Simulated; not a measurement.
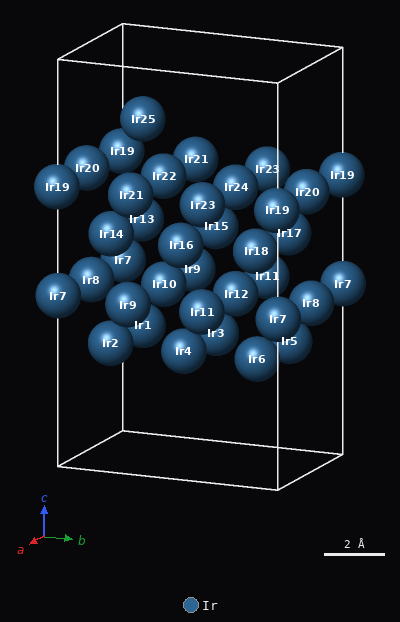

Fig. 1: The starting structure (spheres-only view of the cell of the calculation, with the vacuum cut short, seen slightly off an axis; atoms are numbered from 1 in the order of the input). An atom can appear more than once, as a periodic image.

## Run report: Ir, molecular dynamics (part 1 of 3)

Ir (slab, 25 atoms in the cell), computed with DFT PBEsol, scalar-relativistic, plane waves, PAW, PAW set soft_1, no spin polarisation.

The input holds or restrains some coordinates. It belongs to a series of runs on one base structure; here: dynamics from the last frame of the run before. Figures and captions count atoms from 1; the log counts them from 0 in places.

## Log
```
Warning: md: disabling space-group detection — thermal motion breaks the input geometry's symmetry, so no spatial operation reduces the k-mesh or symmetrises the density; time reversal is kept, so that k and −k are solved as one point where they differ and the mesh holds both, and exact exchange and, on two spinor components, a DFT+U term hold to it where the run has them: on two components no moment then forms, and a state that bears one, which a typed moment (crystal.atoms[].spin; refused beside efield: under a hybrid functional) reaches, can lie lower, under hf by electronvolts; crystal.symmetry.detect: false (a key that needs symmetry detection or time reversal refuses this as the deck is read) with time_reversal: false beside it drops time reversal too
Warning: [file] the record states the generating functional pbe (its physics header spells it `PBE`), which answers neither for hamiltonian.xc's functional nor for the pbesol family's — results may be inconsistent (PPs are generated against a specific XC)
Engine: dft, x86_64-unknown-linux-gnu
Pseudopotentials: kind: paw
Pseudopotential: Ir, paw, valence charge 17, recommended cutoff 420 eV (normal), [file]
Functional definition: PBEsol
  exchange = pbesol_x
  correlation = pbesol_c
Crystal: 25 atoms, lattice volume = 741.409 Å³
Basis set: ecut = 420 eV, 14497 PW (Γ), exchange–correlation on 80×120×240 points (8 copies of the dense FFT grid, shifted against one another)
Bands: 255, of which v1, the nominal top of the filled ones, is band 213 counted from 1 (212 counted from 0)
Symmetry: 1 space group operations
k-points: 4
Non-local potential: Ir, projectors of the file, l = 0: 3, l = 1: 2, l = 2: 2, l = 3: 1
PAW form: soft (Blöchl's): semilocal exchange-correlation on the pseudo side does not see the compensation charge
PAW frozen core: Ir, regenerated for the run's functional, and the local potential with it (the file was generated under x = pbe(κ = 0.804, μ = 0.2195149727645171), c = pbe(β = 0.06672455060314922))
PAW one-centre angular grid: Ir, 590 points (default); XC on 64 Gauss nodes
Initial density: superposition of atomic densities (neutral atoms: chi_scale 0, normalization atom)
Initial wavefunctions: pseudopotential atomic-orbital guess
Functional: x = pbesol(κ = 0.804, μ = 0.12345679012345678), c = pbesol(β = 0.046)
SCF iter   1: F=—  HF=-294997.662399 eV  |F-HF|=—  |Δ(HF+E_count)|=         —  Δρ=3.67e-2  dr2=1.88e1  ethr=3.10e-3  ⟨swp⟩=7.2  Hψ=4198  notcnv=0  defer=18
preconditioner: auto → LDOS  [metal: Δε(μ)=0.019 eV  Ē_g=6.302 eV  σ=0.100 eV  W_gap=0.05  n_scr=194 (ndim 8)  ℏωp=20.5 eV  f_vac=0.438  D(μ)=33.68/eV (n_scr^D=304)  β→1.0]
SCF iter   2: F=—  HF=-294997.934016 eV  |F-HF|=—  |Δ(HF+E_count)|=   2.72e-1  Δρ=3.47e-2  dr2=1.96e1  ethr=3.10e-3  ⟨swp⟩=3.0  Hψ=2582  notcnv=0  defer=39
SCF iter   3: F=—  HF=-294993.351417 eV  |F-HF|=—  |Δ(HF+E_count)|=    4.58e0  Δρ=4.19e-3  dr2=2.65e-1  ethr=3.10e-3  ⟨swp⟩=3.0  Hψ=1722  notcnv=0  defer=42
SCF iter   4: F=—  HF=-294993.282241 eV  |F-HF|=—  |Δ(HF+E_count)|=   6.92e-2  Δρ=2.13e-3  dr2=5.94e-2  ethr=6.23e-5  ⟨swp⟩=3.0  Hψ=2248  notcnv=0  defer=43
SCF iter   5: F=—  HF=-294993.273560 eV  |F-HF|=—  |Δ(HF+E_count)|=   8.68e-3  Δρ=7.99e-4  dr2=1.08e-2  ethr=1.40e-5  ⟨swp⟩=2.2  Hψ=1624  notcnv=0  defer=43
SCF iter   6: F=—  HF=-294993.273574 eV  |F-HF|=—  |Δ(HF+E_count)|=   1.46e-5  Δρ=3.40e-4  dr2=1.88e-3  ethr=2.55e-6  ⟨swp⟩=3.0  Hψ=1745  notcnv=0  defer=43
SCF iter   7: F=—  HF=-294993.273600 eV  |F-HF|=—  |Δ(HF+E_count)|=   2.56e-5  Δρ=1.11e-4  dr2=2.27e-4  ethr=4.42e-7  ⟨swp⟩=2.2  Hψ=1465  notcnv=0  defer=43
SCF iter   8: F=—  HF=-294993.273587 eV  |F-HF|=—  |Δ(HF+E_count)|=   1.28e-5  Δρ=6.02e-5  dr2=4.93e-5  ethr=5.35e-8  ⟨swp⟩=3.0  Hψ=1803  notcnv=0  defer=43
SCF iter   9: F=—  HF=-294993.273612 eV  |F-HF|=—  |Δ(HF+E_count)|=   2.52e-5  Δρ=2.58e-5  dr2=9.89e-6  ethr=1.16e-8  ⟨swp⟩=2.0  Hψ=1454  notcnv=0  defer=43
SCF iter  10: F=—  HF=-294993.272864 eV  |F-HF|=—  |Δ(HF+E_count)|=   7.48e-4  Δρ=1.14e-5  dr2=2.05e-6  ethr=2.33e-9  ⟨swp⟩=2.2  Hψ=1478  notcnv=0  defer=43
SCF iter  11: F=—  HF=-294993.272864 eV  |F-HF|=—  |Δ(HF+E_count)|=   6.86e-8  Δρ=5.54e-6  dr2=4.45e-7  ethr=4.82e-10  ⟨swp⟩=2.0  Hψ=1458  notcnv=0  defer=43
SCF iter  12: F=—  HF=-294993.272864 eV  |F-HF|=—  |Δ(HF+E_count)|=   3.54e-8  Δρ=2.01e-6  dr2=5.57e-8  ethr=1.05e-10  ⟨swp⟩=2.2  Hψ=1468  notcnv=0  defer=43
SCF iter  13: F=-294993.272864 eV  HF=-294993.272864 eV  |F-HF|=5.24e-10  |Δ(HF+E_count)|=   1.13e-8  Δρ=7.04e-7  dr2=5.34e-9  ethr=5.88e-12  ⟨swp⟩=5.0  Hψ=3665  notcnv=0
SCF 1 converged in 13 iterations: F = -294993.272864 eV  dr2 = 5.34e-9
  greatest PAW one-centre occupation: 1.000 electrons in one spin orbital (limit 2), on the Ir atom at site 8 (counted from 0), in its partial waves of l = 0
md step     0: t =     0.00 fs  T =   450.0 K  F+E_penalty+E_count = -294993.27286438 eV  E_kin = 1.105173 eV  (13 SCF iters)
Initial density: handed on by an earlier stage of this run
Initial wavefunctions: those handed on with the density
iter 1 solved again at ethr=2.35e-6 eV; its pass at ethr=3.10e-3 eV (dr2=1.00e-2 eV) is discarded
SCF iter   1: F=—  HF=-294993.233350 eV  |F-HF|=—  |Δ(HF+E_count)|=         —  Δρ=8.60e-4  dr2=5.22e-3  ethr=2.35e-6  ⟨swp⟩=3.0  Hψ=5240  notcnv=0
preconditioner: auto → LDOS  [metal: Δε(μ)=0.017 eV  Ē_g=6.052 eV  σ=0.100 eV  W_gap=0.04  n_scr=194 (ndim 8)  ℏωp=20.5 eV  f_vac=0.442  D(μ)=35.45/eV (n_scr^D=316)  β→1.0]
SCF iter   2: F=—  HF=-294993.233469 eV  |F-HF|=—  |Δ(HF+E_count)|=   1.19e-4  Δρ=4.55e-4  dr2=3.54e-3  ethr=1.23e-6  ⟨swp⟩=2.2  Hψ=1744  notcnv=0
SCF iter   3: F=—  HF=-294993.232620 eV  |F-HF|=—  |Δ(HF+E_count)|=   8.49e-4  Δρ=1.55e-4  dr2=4.07e-4  ethr=8.34e-7  ⟨swp⟩=2.8  Hψ=1715  notcnv=0
SCF iter   4: F=—  HF=-294993.232543 eV  |F-HF|=—  |Δ(HF+E_count)|=   7.76e-5  Δρ=4.62e-5  dr2=3.49e-5  ethr=9.58e-8  ⟨swp⟩=3.0  Hψ=1843  notcnv=0
SCF iter   5: F=—  HF=-294993.231776 eV  |F-HF|=—  |Δ(HF+E_count)|=   7.67e-4  Δρ=1.65e-5  dr2=4.59e-6  ethr=8.20e-9  ⟨swp⟩=2.0  Hψ=1500  notcnv=0
SCF iter   6: F=—  HF=-294993.231776 eV  |F-HF|=—  |Δ(HF+E_count)|=   1.50e-7  Δρ=7.37e-6  dr2=5.53e-7  ethr=1.08e-9  ⟨swp⟩=2.0  Hψ=1499  notcnv=0
SCF iter   7: F=—  HF=-294993.231776 eV  |F-HF|=—  |Δ(HF+E_count)|=   1.12e-7  Δρ=2.39e-6  dr2=6.64e-8  ethr=1.30e-10  ⟨swp⟩=2.0  Hψ=1479  notcnv=0
SCF iter   8: F=-294993.231776 eV  HF=-294993.231776 eV  |F-HF|=5.41e-9  |Δ(HF+E_count)|=   2.28e-8  Δρ=9.26e-7  dr2=1.25e-8  ethr=5.88e-12  ⟨swp⟩=5.0  Hψ=3559  notcnv=0
SCF 2 converged in 8 iterations: F = -294993.231776 eV  dr2 = 1.25e-8
md step     1: t =     3.00 fs  T =   429.9 K  F+E_penalty+E_count = -294993.23177581 eV  E_kin = 1.055754 eV  (8 SCF iters)
[... from here on the SCF iterations and repeated set-up lines of each step are left out, up to the last step ...]
md step     2: t =     6.00 fs  T =   440.1 K  F+E_penalty+E_count = -294993.18464475 eV  E_kin = 1.080906 eV  (8 SCF iters)
md step     3: t =     9.00 fs  T =   449.3 K  F+E_penalty+E_count = -294993.13077811 eV  E_kin = 1.103388 eV  (8 SCF iters)
md step     4: t =    12.00 fs  T =   430.2 K  F+E_penalty+E_count = -294993.07514667 eV  E_kin = 1.056537 eV  (8 SCF iters)
md step     5: t =    15.00 fs  T =   386.1 K  F+E_penalty+E_count = -294993.02359215 eV  E_kin = 0.948252 eV  (6 SCF iters)
md step     6: t =    18.00 fs  T =   347.6 K  F+E_penalty+E_count = -294992.97927505 eV  E_kin = 0.853734 eV  (6 SCF iters)
md step     7: t =    21.00 fs  T =   343.9 K  F+E_penalty+E_count = -294992.94177427 eV  E_kin = 0.844556 eV  (6 SCF iters)
md step     8: t =    24.00 fs  T =   331.5 K  F+E_penalty+E_count = -294992.90666194 eV  E_kin = 0.814256 eV  (6 SCF iters)
md step     9: t =    27.00 fs  T =   342.9 K  F+E_penalty+E_count = -294992.87841213 eV  E_kin = 0.842123 eV  (6 SCF iters)
md step    10: t =    30.00 fs  T =   332.5 K  F+E_penalty+E_count = -294992.86320474 eV  E_kin = 0.816524 eV  (8 SCF iters)
md step    11: t =    33.00 fs  T =   312.5 K  F+E_penalty+E_count = -294992.85747445 eV  E_kin = 0.767568 eV  (6 SCF iters)
md step    12: t =    36.00 fs  T =   321.3 K  F+E_penalty+E_count = -294992.86197383 eV  E_kin = 0.789180 eV  (6 SCF iters)
md step    13: t =    39.00 fs  T =   327.0 K  F+E_penalty+E_count = -294992.87844268 eV  E_kin = 0.802988 eV  (6 SCF iters)
md step    14: t =    42.00 fs  T =   347.6 K  F+E_penalty+E_count = -294992.90129302 eV  E_kin = 0.853807 eV  (6 SCF iters)
md step    15: t =    45.00 fs  T =   338.1 K  F+E_penalty+E_count = -294992.93311944 eV  E_kin = 0.830474 eV  (6 SCF iters)
md step    16: t =    48.00 fs  T =   338.8 K  F+E_penalty+E_count = -294992.97322567 eV  E_kin = 0.832040 eV  (6 SCF iters)
md step    17: t =    51.00 fs  T =   381.3 K  F+E_penalty+E_count = -294993.01934480 eV  E_kin = 0.936505 eV  (6 SCF iters)
md step    18: t =    54.00 fs  T =   359.6 K  F+E_penalty+E_count = -294993.06792288 eV  E_kin = 0.883204 eV  (6 SCF iters)
md step    19: t =    57.00 fs  T =   367.7 K  F+E_penalty+E_count = -294993.11283153 eV  E_kin = 0.903146 eV  (6 SCF iters)
md step    20: t =    60.00 fs  T =   402.4 K  F+E_penalty+E_count = -294993.15658884 eV  E_kin = 0.988370 eV  (8 SCF iters)
md step    21: t =    63.00 fs  T =   422.6 K  F+E_penalty+E_count = -294993.20564336 eV  E_kin = 1.037789 eV  (6 SCF iters)
md step    22: t =    66.00 fs  T =   509.5 K  F+E_penalty+E_count = -294993.25810701 eV  E_kin = 1.251314 eV  (6 SCF iters)
md step    23: t =    69.00 fs  T =   554.5 K  F+E_penalty+E_count = -294993.30596118 eV  E_kin = 1.361837 eV  (6 SCF iters)
md step    24: t =    72.00 fs  T =   548.8 K  F+E_penalty+E_count = -294993.34496049 eV  E_kin = 1.347855 eV  (6 SCF iters)
md step    25: t =    75.00 fs  T =   558.6 K  F+E_penalty+E_count = -294993.37309152 eV  E_kin = 1.371942 eV  (6 SCF iters)
md step    26: t =    78.00 fs  T =   544.4 K  F+E_penalty+E_count = -294993.39110231 eV  E_kin = 1.336980 eV  (6 SCF iters)
md step    27: t =    81.00 fs  T =   563.9 K  F+E_penalty+E_count = -294993.40070153 eV  E_kin = 1.384991 eV  (6 SCF iters)
md step    28: t =    84.00 fs  T =   545.4 K  F+E_penalty+E_count = -294993.39818080 eV  E_kin = 1.339370 eV  (6 SCF iters)
md step    29: t =    87.00 fs  T =   564.1 K  F+E_penalty+E_count = -294993.38475953 eV  E_kin = 1.385334 eV  (6 SCF iters)
md step    30: t =    90.00 fs  T =   540.6 K  F+E_penalty+E_count = -294993.36334322 eV  E_kin = 1.327628 eV  (8 SCF iters)
md step    31: t =    93.00 fs  T =   507.0 K  F+E_penalty+E_count = -294993.33367553 eV  E_kin = 1.245223 eV  (7 SCF iters)
md step    32: t =    96.00 fs  T =   486.0 K  F+E_penalty+E_count = -294993.29313286 eV  E_kin = 1.193602 eV  (6 SCF iters)
md step    33: t =    99.00 fs  T =   455.3 K  F+E_penalty+E_count = -294993.24161484 eV  E_kin = 1.118178 eV  (6 SCF iters)
md step    34: t =   102.00 fs  T =   439.7 K  F+E_penalty+E_count = -294993.18485865 eV  E_kin = 1.079783 eV  (6 SCF iters)
md step    35: t =   105.00 fs  T =   406.8 K  F+E_penalty+E_count = -294993.12850824 eV  E_kin = 0.999186 eV  (6 SCF iters)
md step    36: t =   108.00 fs  T =   372.1 K  F+E_penalty+E_count = -294993.07662370 eV  E_kin = 0.913735 eV  (6 SCF iters)
md step    37: t =   111.00 fs  T =   359.0 K  F+E_penalty+E_count = -294993.02972647 eV  E_kin = 0.881804 eV  (6 SCF iters)
md step    38: t =   114.00 fs  T =   369.4 K  F+E_penalty+E_count = -294992.98792531 eV  E_kin = 0.907273 eV  (6 SCF iters)
md step    39: t =   117.00 fs  T =   342.9 K  F+E_penalty+E_count = -294992.94876686 eV  E_kin = 0.842154 eV  (6 SCF iters)
md step    40: t =   120.00 fs  T =   338.8 K  F+E_penalty+E_count = -294992.91038733 eV  E_kin = 0.832106 eV  (8 SCF iters)
md step    41: t =   123.00 fs  T =   328.8 K  F+E_penalty+E_count = -294992.87948093 eV  E_kin = 0.807583 eV  (7 SCF iters)
md step    42: t =   126.00 fs  T =   326.4 K  F+E_penalty+E_count = -294992.85850391 eV  E_kin = 0.801551 eV  (6 SCF iters)
md step    43: t =   129.00 fs  T =   370.7 K  F+E_penalty+E_count = -294992.83998873 eV  E_kin = 0.910459 eV  (6 SCF iters)
md step    44: t =   132.00 fs  T =   375.6 K  F+E_penalty+E_count = -294992.82280686 eV  E_kin = 0.922562 eV  (6 SCF iters)
md step    45: t =   135.00 fs  T =   397.3 K  F+E_penalty+E_count = -294992.81028936 eV  E_kin = 0.975671 eV  (6 SCF iters)
md step    46: t =   138.00 fs  T =   415.6 K  F+E_penalty+E_count = -294992.80577189 eV  E_kin = 1.020643 eV  (6 SCF iters)
md step    47: t =   141.00 fs  T =   416.8 K  F+E_penalty+E_count = -294992.80349861 eV  E_kin = 1.023599 eV  (6 SCF iters)
md step    48: t =   144.00 fs  T =   404.8 K  F+E_penalty+E_count = -294992.79867028 eV  E_kin = 0.994060 eV  (6 SCF iters)
md step    49: t =   147.00 fs  T =   392.9 K  F+E_penalty+E_count = -294992.79097720 eV  E_kin = 0.964993 eV  (6 SCF iters)
md step    50: t =   150.00 fs  T =   399.9 K  F+E_penalty+E_count = -294992.78285388 eV  E_kin = 0.982108 eV  (9 SCF iters)
md step    51: t =   153.00 fs  T =   434.6 K  F+E_penalty+E_count = -294992.77441871 eV  E_kin = 1.067430 eV  (5 SCF iters)
md step    52: t =   156.00 fs  T =   440.5 K  F+E_penalty+E_count = -294992.76517830 eV  E_kin = 1.081723 eV  (6 SCF iters)
md step    53: t =   159.00 fs  T =   433.7 K  F+E_penalty+E_count = -294992.76176240 eV  E_kin = 1.065126 eV  (6 SCF iters)
md step    54: t =   162.00 fs  T =   421.9 K  F+E_penalty+E_count = -294992.76565148 eV  E_kin = 1.036047 eV  (6 SCF iters)
md step    55: t =   165.00 fs  T =   432.4 K  F+E_penalty+E_count = -294992.77428458 eV  E_kin = 1.061883 eV  (6 SCF iters)
md step    56: t =   168.00 fs  T =   427.0 K  F+E_penalty+E_count = -294992.78902449 eV  E_kin = 1.048733 eV  (6 SCF iters)
md step    57: t =   171.00 fs  T =   440.9 K  F+E_penalty+E_count = -294992.81149240 eV  E_kin = 1.082780 eV  (5 SCF iters)
md step    58: t =   174.00 fs  T =   450.4 K  F+E_penalty+E_count = -294992.83531815 eV  E_kin = 1.106236 eV  (5 SCF iters)
md step    59: t =   177.00 fs  T =   445.4 K  F+E_penalty+E_count = -294992.85916400 eV  E_kin = 1.093977 eV  (6 SCF iters)
md step    60: t =   180.00 fs  T =   442.3 K  F+E_penalty+E_count = -294992.88295369 eV  E_kin = 1.086142 eV  (8 SCF iters)
md step    61: t =   183.00 fs  T =   469.7 K  F+E_penalty+E_count = -294992.90610979 eV  E_kin = 1.153632 eV  (6 SCF iters)
md step    62: t =   186.00 fs  T =   489.2 K  F+E_penalty+E_count = -294992.92781853 eV  E_kin = 1.201558 eV  (6 SCF iters)
md step    63: t =   189.00 fs  T =   501.8 K  F+E_penalty+E_count = -294992.94810574 eV  E_kin = 1.232422 eV  (6 SCF iters)
md step    64: t =   192.00 fs  T =   482.6 K  F+E_penalty+E_count = -294992.96480418 eV  E_kin = 1.185128 eV  (6 SCF iters)
md step    65: t =   195.00 fs  T =   477.0 K  F+E_penalty+E_count = -294992.97537529 eV  E_kin = 1.171365 eV  (6 SCF iters)
md step    66: t =   198.00 fs  T =   476.0 K  F+E_penalty+E_count = -294992.98217868 eV  E_kin = 1.168940 eV  (5 SCF iters)
md step    67: t =   201.00 fs  T =   474.5 K  F+E_penalty+E_count = -294992.98655851 eV  E_kin = 1.165258 eV  (6 SCF iters)
md step    68: t =   204.00 fs  T =   506.0 K  F+E_penalty+E_count = -294992.98623884 eV  E_kin = 1.242768 eV  (6 SCF iters)
md step    69: t =   207.00 fs  T =   489.0 K  F+E_penalty+E_count = -294992.98104270 eV  E_kin = 1.201006 eV  (6 SCF iters)
md step    70: t =   210.00 fs  T =   465.8 K  F+E_penalty+E_count = -294992.97328458 eV  E_kin = 1.144062 eV  (9 SCF iters)
md step    71: t =   213.00 fs  T =   445.8 K  F+E_penalty+E_count = -294992.96235994 eV  E_kin = 1.094750 eV  (6 SCF iters)
md step    72: t =   216.00 fs  T =   462.9 K  F+E_penalty+E_count = -294992.94589108 eV  E_kin = 1.136754 eV  (6 SCF iters)
md step    73: t =   219.00 fs  T =   446.0 K  F+E_penalty+E_count = -294992.92548360 eV  E_kin = 1.095331 eV  (6 SCF iters)
md step    74: t =   222.00 fs  T =   468.8 K  F+E_penalty+E_count = -294992.90301991 eV  E_kin = 1.151436 eV  (6 SCF iters)
md step    75: t =   225.00 fs  T =   430.6 K  F+E_penalty+E_count = -294992.87806305 eV  E_kin = 1.057496 eV  (6 SCF iters)
```

Cost: the PBEsol dynamics run behind this (25 atoms in its input) took 34 min of wall time on 4 threads of Intel Xeon Platinum 8375C (Ice Lake), with a peak memory of 3.6 GiB. Command: `dft run input.yaml --threads 4 --pin off --max-ram 10240MiB --backend cpu --events-out ev --progress --plain --runs-dir out`. The host was shared, and the program was a development build.
